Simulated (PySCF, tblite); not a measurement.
# BeH4NO+, ions with solvent: NMR shifts, interaction energy, infrared bands, spin-spin couplings and core binding energies, part 2 of 4

tblite 0.8.0 and PySCF 2.14.0. Atoms count from 0, parts from 1.

## Step 5: Interaction energy: wB97M-D3(BJ)/def2-TZVPD

Job settings and geometry (Å):

```
{"job": {"kind": "inter", "xc": "wB97M-D3(BJ)", "basis": "def2-TZVPD", "pairs": true}, "charge": 1, "multiplicity": 1, "parts": [{"atoms": "0-0", "charge": 2, "multiplicity": 1}, {"atoms": "1-2", "charge": -1, "multiplicity": 1}, {"atoms": "3-6", "charge": 0, "multiplicity": 1}]}
Be     1.103366    -0.604262     0.714725
O      1.759824     0.455707     0.182126
H      2.195162     1.213465    -0.195098
N      0.313174    -1.895472     1.362937
H      0.404524    -1.957588     2.384236
H     -0.697766    -1.880942     1.179561
H      0.643004    -2.799387     1.003471
```

Level: wB97M-D3(BJ)/def2-TZVPD interaction energy, counterpoise and uncorrected, gas phase.

What it wrote:

```text
part 1, own basis, geometry of the cluster
coarse grid: 5088 points
cycle   1  E = -13.6666723722  dE =  1.010e+00  |g| = 7.243e-02  |ddm| = 1.211e+00
cycle   2  E = -13.6670297954  dE = -3.574e-04  |g| = 5.496e-03  |ddm| = 3.137e-02
cycle   3  E = -13.6670310628  dE = -1.267e-06  |g| = 1.821e-04  |ddm| = 1.148e-03
final grid: 11032 points
cycle   4  E = -13.6670311280  dE = -2.751e-09  |g| = 1.044e-05  |ddm| = 1.059e-04
cycle   5  E = -13.6670311280  dE = -9.756e-12  |g| = 6.484e-07  |ddm| = 5.218e-06
converged SCF energy = -13.6670311280

part 2, own basis, geometry of the cluster
coarse grid: 7656 points
cycle   1  E = -75.6341543468  dE = -6.643e-02  |g| = 9.818e-01  |ddm| = 7.562e-01
cycle   2  E = -74.8925529315  dE =  7.416e-01  |g| = 2.063e+00  |ddm| = 1.814e+00
cycle   3  E = -75.8461596722  dE = -9.536e-01  |g| = 7.918e-02  |ddm| = 1.415e+00
cycle   4  E = -75.8479560434  dE = -1.796e-03  |g| = 2.289e-02  |ddm| = 7.805e-02
cycle   5  E = -75.8480340262  dE = -7.798e-05  |g| = 8.136e-03  |ddm| = 2.976e-02
cycle   6  E = -75.8480466456  dE = -1.262e-05  |g| = 1.333e-03  |ddm| = 1.170e-02
cycle   7  E = -75.8480471515  dE = -5.059e-07  |g| = 1.693e-04  |ddm| = 2.882e-03
final grid: 16584 points
cycle   8  E = -75.8480297583  dE = -1.917e-08  |g| = 1.685e-04  |ddm| = 4.966e-04
cycle   9  E = -75.8480297566  dE =  1.760e-09  |g| = 2.457e-04  |ddm| = 2.663e-04
cycle  10  E = -75.8480297670  dE = -1.038e-08  |g| = 1.844e-05  |ddm| = 1.041e-04
cycle  11  E = -75.8480297675  dE = -5.254e-10  |g| = 2.512e-06  |ddm| = 1.131e-04
converged SCF energy = -75.8480297675

part 3, own basis, geometry of the cluster
coarse grid: 12536 points
cycle   1  E = -56.5692346527  dE = -1.515e-01  |g| = 2.979e-01  |ddm| = 1.081e+00
cycle   2  E = -56.5777961159  dE = -8.561e-03  |g| = 2.675e-01  |ddm| = 2.657e-01
cycle   3  E = -56.5913844691  dE = -1.359e-02  |g| = 2.258e-02  |ddm| = 1.116e-01
cycle   4  E = -56.5914972809  dE = -1.128e-04  |g| = 5.243e-03  |ddm| = 1.760e-02
cycle   5  E = -56.5915083228  dE = -1.104e-05  |g| = 6.927e-04  |ddm| = 8.726e-03
cycle   6  E = -56.5915087054  dE = -3.826e-07  |g| = 1.104e-04  |ddm| = 3.089e-03
final grid: 27112 points
cycle   7  E = -56.5914969586  dE = -1.545e-08  |g| = 5.939e-05  |ddm| = 8.637e-04
cycle   8  E = -56.5914969607  dE = -2.129e-09  |g| = 4.574e-05  |ddm| = 2.788e-04
cycle   9  E = -56.5914969613  dE = -5.721e-10  |g| = 1.329e-05  |ddm| = 5.773e-05
converged SCF energy = -56.5914969613

part 1, own basis, relaxed alone: E = -13.6670311280 (as before)

part 2, own basis, relaxed alone
coarse grid: 7656 points
cycle   1  E = -75.6337770852  dE = -7.513e-02  |g| = 9.817e-01  |ddm| = 7.525e-01
cycle   2  E = -74.8827553412  dE =  7.510e-01  |g| = 2.070e+00  |ddm| = 1.808e+00
cycle   3  E = -75.8463218115  dE = -9.636e-01  |g| = 7.895e-02  |ddm| = 1.410e+00
cycle   4  E = -75.8481039926  dE = -1.782e-03  |g| = 2.287e-02  |ddm| = 7.886e-02
cycle   5  E = -75.8481810304  dE = -7.704e-05  |g| = 8.108e-03  |ddm| = 2.977e-02
cycle   6  E = -75.8481934333  dE = -1.240e-05  |g| = 1.314e-03  |ddm| = 1.159e-02
cycle   7  E = -75.8481938982  dE = -4.649e-07  |g| = 1.656e-04  |ddm| = 2.752e-03
final grid: 16584 points
cycle   8  E = -75.8481826121  dE = -1.492e-08  |g| = 1.859e-04  |ddm| = 4.918e-04
cycle   9  E = -75.8481826081  dE =  3.945e-09  |g| = 2.754e-04  |ddm| = 2.694e-04
cycle  10  E = -75.8481826211  dE = -1.299e-08  |g| = 1.679e-05  |ddm| = 1.149e-04
cycle  11  E = -75.8481826216  dE = -4.369e-10  |g| = 2.360e-06  |ddm| = 1.062e-04
converged SCF energy = -75.8481826216

part 3, own basis, relaxed alone
coarse grid: 12536 points
cycle   1  E = -56.5694019819  dE = -1.294e-01  |g| = 3.023e-01  |ddm| = 1.089e+00
cycle   2  E = -56.5779561491  dE = -8.554e-03  |g| = 2.716e-01  |ddm| = 2.676e-01
cycle   3  E = -56.5918778311  dE = -1.392e-02  |g| = 2.124e-02  |ddm| = 1.115e-01
cycle   4  E = -56.5919834322  dE = -1.056e-04  |g| = 5.194e-03  |ddm| = 1.728e-02
cycle   5  E = -56.5919945688  dE = -1.114e-05  |g| = 7.322e-04  |ddm| = 8.714e-03
cycle   6  E = -56.5919949839  dE = -4.151e-07  |g| = 1.111e-04  |ddm| = 3.175e-03
final grid: 27112 points
cycle   7  E = -56.5919840595  dE = -1.644e-08  |g| = 6.446e-05  |ddm| = 7.966e-04
cycle   8  E = -56.5919840616  dE = -2.115e-09  |g| = 5.204e-05  |ddm| = 2.563e-04
cycle   9  E = -56.5919840623  dE = -6.599e-10  |g| = 1.242e-05  |ddm| = 5.286e-05
converged SCF energy = -56.5919840623

cluster
final grid: 54720 points
cycle   1  E = -147.0336388738  dE = -3.057e-01  |g| = 4.647e-01  |ddm| = 2.098e+00
cycle   2  E = -147.0521623863  dE = -1.852e-02  |g| = 3.533e-01  |ddm| = 5.823e-01
cycle   3  E = -147.0715747171  dE = -1.941e-02  |g| = 8.227e-02  |ddm| = 1.673e-01
cycle   4  E = -147.0726934704  dE = -1.119e-03  |g| = 1.098e-02  |ddm| = 5.184e-02
cycle   5  E = -147.0727201173  dE = -2.665e-05  |g| = 5.465e-03  |ddm| = 1.371e-02
cycle   6  E = -147.0727267016  dE = -6.584e-06  |g| = 4.736e-04  |ddm| = 5.911e-03
cycle   7  E = -147.0727268404  dE = -1.389e-07  |g| = 6.337e-05  |ddm| = 1.628e-03
cycle   8  E = -147.0727268427  dE = -2.232e-09  |g| = 1.431e-05  |ddm| = 1.455e-04
cycle   9  E = -147.0727268427  dE = -6.690e-11  |g| = 2.583e-06  |ddm| = 3.600e-05
converged SCF energy = -147.0727268427

part 1 in the basis of the cluster
final grid: 54720 points
cycle   1  E = 8.7278966858  dE =  2.239e+01  |g| = 3.780e+00  |ddm| = 9.735e+01
cycle   2  E = -13.5604823081  dE = -2.229e+01  |g| = 1.431e+00  |ddm| = 9.733e+01
cycle   3  E = -13.6663286765  dE = -1.058e-01  |g| = 1.036e-01  |ddm| = 1.175e+00
cycle   4  E = -13.6670830381  dE = -7.544e-04  |g| = 2.329e-03  |ddm| = 1.622e-01
cycle   5  E = -13.6670833622  dE = -3.241e-07  |g| = 2.601e-05  |ddm| = 1.889e-03
cycle   6  E = -13.6670833623  dE = -6.402e-11  |g| = 5.516e-07  |ddm| = 8.265e-05
converged SCF energy = -13.6670833623

part 2 in the basis of the cluster
final grid: 54720 points
cycle   1  E = -75.8483085338  dE = -2.802e-04  |g| = 4.446e-03  |ddm| = 6.231e-01
cycle   2  E = -75.8483358439  dE = -2.731e-05  |g| = 2.617e-03  |ddm| = 1.205e-01
cycle   3  E = -75.8483394078  dE = -3.564e-06  |g| = 2.318e-03  |ddm| = 2.137e-02
cycle   4  E = -75.8483415464  dE = -2.139e-06  |g| = 1.567e-04  |ddm| = 1.555e-02
cycle   5  E = -75.8483416123  dE = -6.594e-08  |g| = 2.316e-05  |ddm| = 4.571e-03
cycle   6  E = -75.8483416133  dE = -9.578e-10  |g| = 5.666e-06  |ddm| = 7.810e-04
converged SCF energy = -75.8483416133

part 3 in the basis of the cluster
final grid: 54720 points
cycle   1  E = -56.5918775929  dE = -3.849e-04  |g| = 4.645e-03  |ddm| = 1.171e+00
cycle   2  E = -56.5918947307  dE = -1.714e-05  |g| = 1.220e-03  |ddm| = 2.806e-01
cycle   3  E = -56.5918958576  dE = -1.127e-06  |g| = 9.255e-04  |ddm| = 7.288e-02
cycle   4  E = -56.5918960402  dE = -1.826e-07  |g| = 6.924e-05  |ddm| = 6.158e-03
cycle   5  E = -56.5918960462  dE = -6.059e-09  |g| = 1.272e-05  |ddm| = 1.792e-03
cycle   6  E = -56.5918960464  dE = -1.690e-10  |g| = 3.368e-06  |ddm| = 9.299e-05
converged SCF energy = -56.5918960464

parts 1 and 2 in the basis of the cluster
final grid: 54720 points
cycle   1  E = -90.3028074291  dE = -2.455e-01  |g| = 3.990e-01  |ddm| = 1.818e+00
cycle   2  E = -90.3110129383  dE = -8.206e-03  |g| = 3.366e-01  |ddm| = 4.163e-01
cycle   3  E = -90.3280658837  dE = -1.705e-02  |g| = 7.609e-02  |ddm| = 1.755e-01
cycle   4  E = -90.3290725441  dE = -1.007e-03  |g| = 6.317e-03  |ddm| = 5.104e-02
cycle   5  E = -90.3290939683  dE = -2.142e-05  |g| = 9.627e-04  |ddm| = 1.749e-02
cycle   6  E = -90.3290947000  dE = -7.317e-07  |g| = 1.408e-04  |ddm| = 3.225e-03
cycle   7  E = -90.3290947232  dE = -2.316e-08  |g| = 3.099e-05  |ddm| = 3.678e-04
cycle   8  E = -90.3290947240  dE = -8.548e-10  |g| = 8.109e-06  |ddm| = 7.476e-05
converged SCF energy = -90.3290947240

parts 1 and 3 in the basis of the cluster
final grid: 54720 points
cycle   1  E = -70.5182302952  dE = -1.573e-01  |g| = 2.267e-01  |ddm| = 1.424e+00
cycle   2  E = -70.5254836367  dE = -7.253e-03  |g| = 1.403e-01  |ddm| = 2.629e-01
cycle   3  E = -70.5289409305  dE = -3.457e-03  |g| = 2.918e-02  |ddm| = 9.048e-02
cycle   4  E = -70.5291109375  dE = -1.700e-04  |g| = 3.880e-03  |ddm| = 2.712e-02
cycle   5  E = -70.5291185906  dE = -7.653e-06  |g| = 5.425e-04  |ddm| = 1.028e-02
cycle   6  E = -70.5291188564  dE = -2.657e-07  |g| = 8.855e-05  |ddm| = 2.198e-03
cycle   7  E = -70.5291188655  dE = -9.177e-09  |g| = 1.373e-05  |ddm| = 3.343e-04
cycle   8  E = -70.5291188658  dE = -2.420e-10  |g| = 2.084e-06  |ddm| = 6.999e-05
converged SCF energy = -70.5291188658

parts 2 and 3 in the basis of the cluster
final grid: 54720 points
cycle   1  E = -132.4192747628  dE = -4.949e-03  |g| = 7.670e-02  |ddm| = 2.261e+00
cycle   2  E = -132.4189834396  dE =  2.913e-04  |g| = 9.594e-02  |ddm| = 4.885e-01
cycle   3  E = -132.4206261085  dE = -1.643e-03  |g| = 1.209e-02  |ddm| = 3.008e-01
cycle   4  E = -132.4206652529  dE = -3.914e-05  |g| = 5.689e-03  |ddm| = 1.765e-01
cycle   5  E = -132.4206799657  dE = -1.471e-05  |g| = 1.300e-03  |ddm| = 1.195e-01
cycle   6  E = -132.4206826146  dE = -2.649e-06  |g| = 4.056e-04  |ddm| = 6.469e-02
cycle   7  E = -132.4206828885  dE = -2.739e-07  |g| = 6.413e-05  |ddm| = 1.310e-02
cycle   8  E = -132.4206828925  dE = -4.012e-09  |g| = 1.201e-05  |ddm| = 6.380e-04
cycle   9  E = -132.4206828927  dE = -1.960e-10  |g| = 2.869e-06  |ddm| = 2.443e-04
converged SCF energy = -132.4206828927

Interaction energy (kcal/mol)
  counterpoise     -607.605
  uncorrected      -608.087
  dispersion part    -1.804
  deformation         0.402
  binding          -607.203

Decomposition of the uncorrected value (kcal/mol)
  electrostatic    -505.332
  Pauli             115.436
  orbital          -216.388
  dispersion         -1.804

Charge of each part in the cluster: 1.912 -0.910 -0.003

Pairs (kcal/mol): 1-2 -511.298, 1-3 -170.992, 2-3 11.951
  two-body sum -670.339, many-body rest 62.734
```

Wall time 44 s (1 thread of Arm Neoverse N1, shared host); peak memory 0.51 GiB.

Contacts at this geometry (a selection, picked against the atoms' radii; other short pairs can be missing):

```tsv
atoms	distance (Å)	kind (by distance and angle)	angle (°)
Be0···O1	1.36	bonding distance	–
Be0···N3	1.65	bonding distance	–
Be0···H5	2.26	inside the van der Waals sum	–
Be0···H4	2.26	inside the van der Waals sum	–
Be0···H6	2.26	inside the van der Waals sum	–
```

The decomposition goes in steps from the parts' own densities: electrostatics between them unchanged, then the rise on making their orbitals orthogonal (called Pauli here; it holds the exchange-correlation between the parts too, so it can be small or negative at long range), then orbital relaxation, then the dispersion term. Charges of the parts share the cluster's density out in proportion to the parts' own densities.

The SCF energies in the log hold no dispersion term; the tabulated energies do.

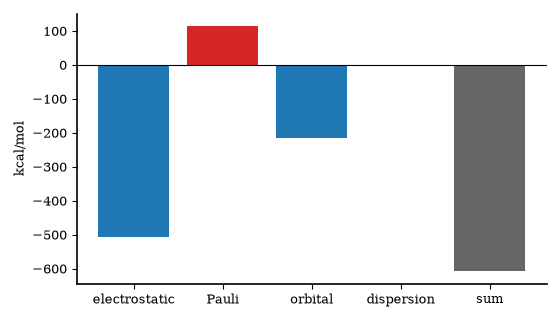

The terms of the uncorrected interaction energy.

The parts:

```tsv
part	SMILES	deformation (kcal/mol)	HOMO alone (eV)	charge in the cluster (e)
1	[Be+2]	0.00	-140.85	1.912
2	[OH-]	0.10	-1.79	-0.910
3	N	0.31	-10.26	-0.003
```

## Step 6: Interaction energy: PBE0-D3(BJ)/def2-TZVPD

Job settings and geometry (Å):

```
{"job": {"kind": "inter", "xc": "PBE0", "basis": "def2-TZVPD", "disp": "d3bj"}, "charge": 1, "multiplicity": 1, "parts": [{"atoms": "0-0", "charge": 2, "multiplicity": 1}, {"atoms": "1-2", "charge": -1, "multiplicity": 1}, {"atoms": "3-6", "charge": 0, "multiplicity": 1}]}
Be     1.103366    -0.604262     0.714725
O      1.759824     0.455707     0.182126
H      2.195162     1.213465    -0.195098
N      0.313174    -1.895472     1.362937
H      0.404524    -1.957588     2.384236
H     -0.697766    -1.880942     1.179561
H      0.643004    -2.799387     1.003471
```

Method: PBE0-D3(BJ)/def2-TZVPD interaction energy, counterpoise and uncorrected, gas phase.

What it wrote:

```text
part 1, own basis, geometry of the cluster
coarse grid: 1064 points
cycle   1  E = -13.6271741944  dE =  1.007e+00  |g| = 7.625e-02  |ddm| = 1.212e+00
cycle   2  E = -13.6275896124  dE = -4.154e-04  |g| = 8.398e-03  |ddm| = 2.684e-02
cycle   3  E = -13.6275927659  dE = -3.154e-06  |g| = 1.261e-04  |ddm| = 1.503e-03
final grid: 11032 points
cycle   4  E = -13.6281066641  dE = -2.630e-09  |g| = 1.965e-05  |ddm| = 7.487e-05
cycle   5  E = -13.6281066641  dE = -1.670e-11  |g| = 1.709e-06  |ddm| = 3.820e-06
converged SCF energy = -13.6281066641

part 2, own basis, geometry of the cluster
coarse grid: 1712 points
cycle   1  E = -75.5147193931  dE =  4.963e-02  |g| = 1.027e+00  |ddm| = 7.624e-01
cycle   2  E = -72.6679493082  dE =  2.847e+00  |g| = 3.023e+00  |ddm| = 3.789e+00
cycle   3  E = -75.7318413587  dE = -3.064e+00  |g| = 2.084e-01  |ddm| = 3.670e+00
cycle   4  E = -75.7460571447  dE = -1.422e-02  |g| = 3.959e-02  |ddm| = 2.042e-01
cycle   5  E = -75.7463444487  dE = -2.873e-04  |g| = 1.027e-02  |ddm| = 2.664e-02
cycle   6  E = -75.7463625900  dE = -1.814e-05  |g| = 3.599e-03  |ddm| = 5.021e-03
cycle   7  E = -75.7463647643  dE = -2.174e-06  |g| = 1.346e-03  |ddm| = 1.072e-03
final grid: 16584 points
cycle   8  E = -75.7465223685  dE =  1.560e-06  |g| = 8.805e-03  |ddm| = 7.826e-03
cycle   9  E = -75.7464623640  dE =  6.000e-05  |g| = 1.975e-02  |ddm| = 1.375e-02
cycle  10  E = -75.7465364407  dE = -7.408e-05  |g| = 3.267e-04  |ddm| = 9.853e-03
cycle  11  E = -75.7465364625  dE = -2.182e-08  |g| = 1.624e-05  |ddm| = 1.693e-04
cycle  12  E = -75.7465364626  dE = -8.517e-11  |g| = 5.444e-06  |ddm| = 1.622e-05
converged SCF energy = -75.7465364626

part 3, own basis, geometry of the cluster
coarse grid: 2928 points
cycle   1  E = -56.4902713729  dE = -1.149e-01  |g| = 3.618e-01  |ddm| = 1.095e+00
cycle   2  E = -56.4637899175  dE =  2.648e-02  |g| = 5.115e-01  |ddm| = 4.411e-01
cycle   3  E = -56.5198673523  dE = -5.608e-02  |g| = 1.679e-02  |ddm| = 2.484e-01
cycle   4  E = -56.5199228020  dE = -5.545e-05  |g| = 3.378e-03  |ddm| = 8.953e-03
cycle   5  E = -56.5199250147  dE = -2.213e-06  |g| = 3.065e-04  |ddm| = 2.265e-03
final grid: 27112 points
cycle   6  E = -56.5145854540  dE = -1.439e-05  |g| = 5.579e-03  |ddm| = 1.627e-02
cycle   7  E = -56.5145797275  dE =  5.726e-06  |g| = 7.739e-03  |ddm| = 6.028e-03
cycle   8  E = -56.5145917294  dE = -1.200e-05  |g| = 1.498e-04  |ddm| = 3.534e-03
cycle   9  E = -56.5145917345  dE = -5.094e-09  |g| = 3.522e-05  |ddm| = 9.790e-05
cycle  10  E = -56.5145917349  dE = -3.482e-10  |g| = 3.516e-06  |ddm| = 2.920e-05
converged SCF energy = -56.5145917349

part 1, own basis, relaxed alone: E = -13.6281066641 (as before)

part 2, own basis, relaxed alone
coarse grid: 1712 points
cycle   1  E = -75.5147285509  dE =  4.248e-02  |g| = 1.027e+00  |ddm| = 7.584e-01
cycle   2  E = -72.6580437425  dE =  2.857e+00  |g| = 3.023e+00  |ddm| = 3.736e+00
cycle   3  E = -75.7321673110  dE = -3.074e+00  |g| = 2.099e-01  |ddm| = 3.616e+00
cycle   4  E = -75.7465057251  dE = -1.434e-02  |g| = 3.986e-02  |ddm| = 2.029e-01
cycle   5  E = -75.7468039844  dE = -2.983e-04  |g| = 9.499e-03  |ddm| = 2.697e-02
cycle   6  E = -75.7468197046  dE = -1.572e-05  |g| = 3.261e-03  |ddm| = 4.955e-03
cycle   7  E = -75.7468214763  dE = -1.772e-06  |g| = 1.251e-03  |ddm| = 9.736e-04
final grid: 16584 points
cycle   8  E = -75.7466518243  dE =  2.761e-07  |g| = 8.245e-03  |ddm| = 7.333e-03
cycle   9  E = -75.7465988235  dE =  5.300e-05  |g| = 1.853e-02  |ddm| = 1.282e-02
cycle  10  E = -75.7466641025  dE = -6.528e-05  |g| = 3.440e-04  |ddm| = 9.213e-03
cycle  11  E = -75.7466641266  dE = -2.407e-08  |g| = 9.260e-06  |ddm| = 1.750e-04
cycle  12  E = -75.7466641266  dE = -5.150e-11  |g| = 3.617e-06  |ddm| = 1.503e-05
converged SCF energy = -75.7466641266

part 3, own basis, relaxed alone
coarse grid: 2928 points
cycle   1  E = -56.4894271489  dE = -9.634e-02  |g| = 3.707e-01  |ddm| = 1.101e+00
cycle   2  E = -56.4630044542  dE =  2.642e-02  |g| = 5.179e-01  |ddm| = 4.427e-01
cycle   3  E = -56.5201060325  dE = -5.710e-02  |g| = 1.576e-02  |ddm| = 2.485e-01
cycle   4  E = -56.5201545514  dE = -4.852e-05  |g| = 3.353e-03  |ddm| = 8.641e-03
cycle   5  E = -56.5201567220  dE = -2.171e-06  |g| = 3.222e-04  |ddm| = 2.234e-03
final grid: 27112 points
cycle   6  E = -56.5150240857  dE = -1.147e-05  |g| = 5.635e-03  |ddm| = 1.594e-02
cycle   7  E = -56.5150185822  dE =  5.503e-06  |g| = 7.714e-03  |ddm| = 5.899e-03
cycle   8  E = -56.5150304325  dE = -1.185e-05  |g| = 1.393e-04  |ddm| = 3.483e-03
cycle   9  E = -56.5150304368  dE = -4.291e-09  |g| = 3.195e-05  |ddm| = 9.487e-05
cycle  10  E = -56.5150304371  dE = -2.891e-10  |g| = 3.549e-06  |ddm| = 2.716e-05
converged SCF energy = -56.5150304371

cluster
final grid: 54720 points
cycle   1  E = -146.7742029715  dE = -2.584e-01  |g| = 6.301e-01  |ddm| = 2.540e+00
cycle   2  E = -146.8024959803  dE = -2.829e-02  |g| = 5.617e-01  |ddm| = 1.165e+00
cycle   3  E = -146.8601855178  dE = -5.769e-02  |g| = 1.541e-01  |ddm| = 3.646e-01
cycle   4  E = -146.8644091982  dE = -4.224e-03  |g| = 2.122e-02  |ddm| = 1.030e-01
cycle   5  E = -146.8644676644  dE = -5.847e-05  |g| = 1.177e-02  |ddm| = 1.472e-02
cycle   6  E = -146.8644932847  dE = -2.562e-05  |g| = 2.874e-04  |ddm| = 5.439e-03
cycle   7  E = -146.8644933042  dE = -1.957e-08  |g| = 6.580e-05  |ddm| = 5.471e-04
cycle   8  E = -146.8644933050  dE = -8.090e-10  |g| = 8.203e-06  |ddm| = 8.043e-05
converged SCF energy = -146.8644933050

part 1 in the basis of the cluster
final grid: 54720 points
cycle   1  E = -13.6282106603  dE = -1.040e-04  |g| = 9.445e-04  |ddm| = 2.356e-01
cycle   2  E = -13.6282107001  dE = -3.976e-08  |g| = 4.782e-05  |ddm| = 3.046e-03
cycle   3  E = -13.6282107002  dE = -1.386e-10  |g| = 3.697e-06  |ddm| = 9.013e-05
converged SCF energy = -13.6282107002

part 2 in the basis of the cluster
final grid: 54720 points
cycle   1  E = -75.7469228515  dE = -3.819e-04  |g| = 6.317e-03  |ddm| = 5.622e-01
cycle   2  E = -75.7469061907  dE =  1.666e-05  |g| = 1.359e-02  |ddm| = 4.302e-02
cycle   3  E = -75.7469420687  dE = -3.588e-05  |g| = 7.021e-04  |ddm| = 1.522e-02
cycle   4  E = -75.7469424804  dE = -4.116e-07  |g| = 9.943e-05  |ddm| = 7.494e-03
cycle   5  E = -75.7469424838  dE = -3.485e-09  |g| = 1.604e-05  |ddm| = 4.678e-04
cycle   6  E = -75.7469424840  dE = -1.484e-10  |g| = 2.257e-06  |ddm| = 1.956e-04
converged SCF energy = -75.7469424840

part 3 in the basis of the cluster
final grid: 54720 points
cycle   1  E = -56.5149149394  dE = -3.266e-04  |g| = 2.043e-03  |ddm| = 1.114e+00
cycle   2  E = -56.5149171359  dE = -2.197e-06  |g| = 1.501e-03  |ddm| = 9.208e-02
cycle   3  E = -56.5149175198  dE = -3.839e-07  |g| = 7.025e-04  |ddm| = 7.517e-03
cycle   4  E = -56.5149176232  dE = -1.034e-07  |g| = 2.372e-05  |ddm| = 2.823e-03
cycle   5  E = -56.5149176233  dE = -1.415e-10  |g| = 4.395e-06  |ddm| = 4.456e-05
converged SCF energy = -56.5149176233

Interaction energy (kcal/mol)
  counterpoise     -612.544
  uncorrected      -613.068
  dispersion part    -1.085
  deformation         0.355
  binding          -612.189

Decomposition of the uncorrected value (kcal/mol)
  electrostatic    -506.724
  Pauli             113.565
  orbital          -218.824
  dispersion         -1.085

Charge of each part in the cluster: 1.908 -0.906 -0.003
```

It took 10 s on 1 thread of Arm Neoverse N1, shared host; peak memory 0.49 GiB.

In short: -612.5 kcal/mol with counterpoise, basis-set superposition error 0.52.

[end of part 2 of 4]
